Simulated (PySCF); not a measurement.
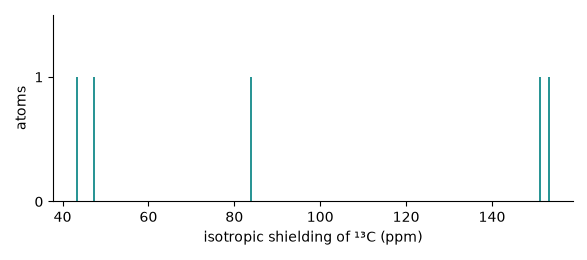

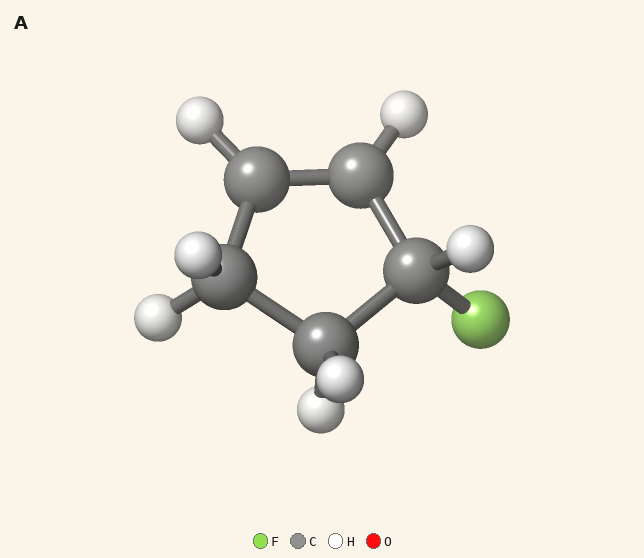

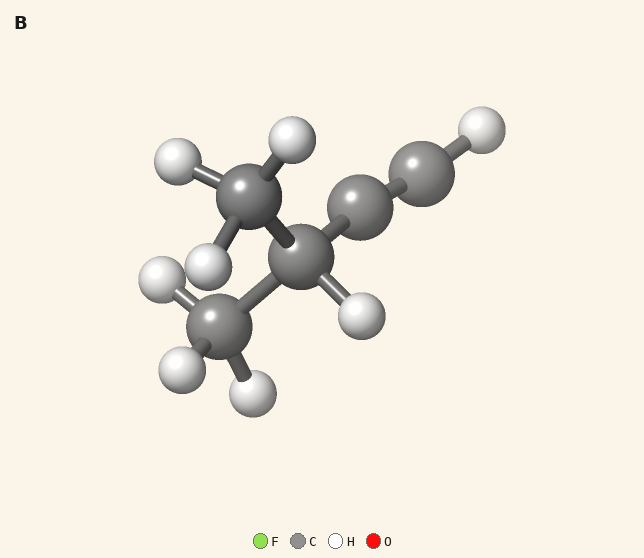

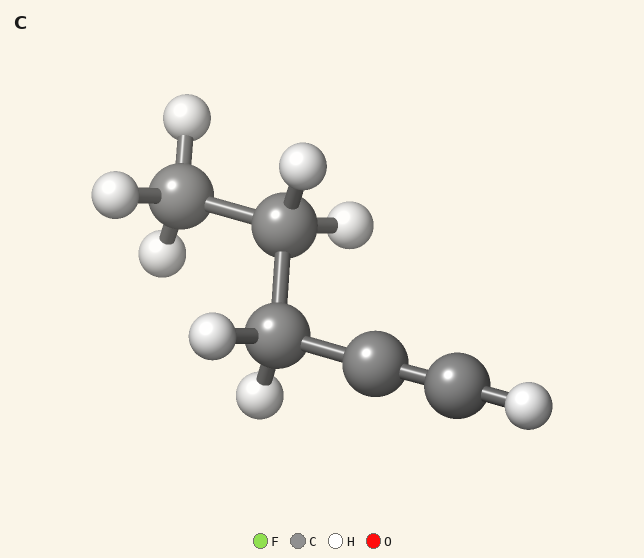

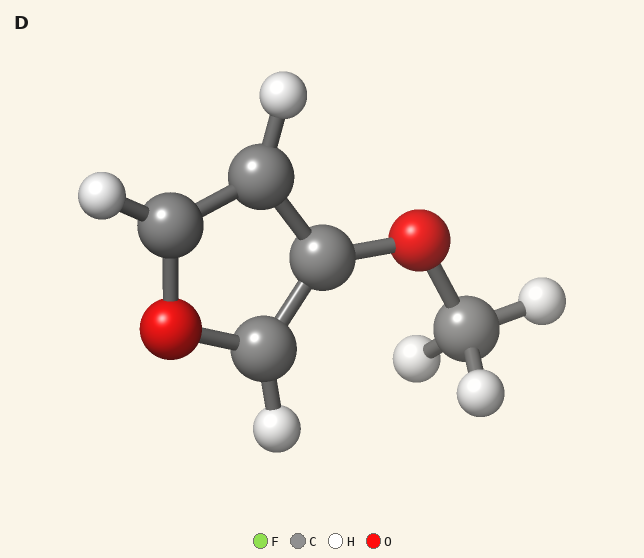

The sticks are computed shieldings of one of the molecules, for one fixed geometry (GFN2-xTB) with near-equal lines merged to their mean. Low shielding means a high chemical shift. Method: GIAO PBE0/pcSseg-1 NMR shielding, non-relativistic, gas phase (PySCF 2.14.0).

Match the spectrum to a structure.

A, `F[C@H]1C=CCC1`. Its 5 C atoms give lines at 43.3, 47.4, 84.0, 151.1, 153.3 ppm.

Timing: 4 timed runs behind this (PBE0/pcSseg-1 NMR shielding; inputs of 13 atoms) needed 9 to 20 s of wall time each, on one thread (processor not recorded).
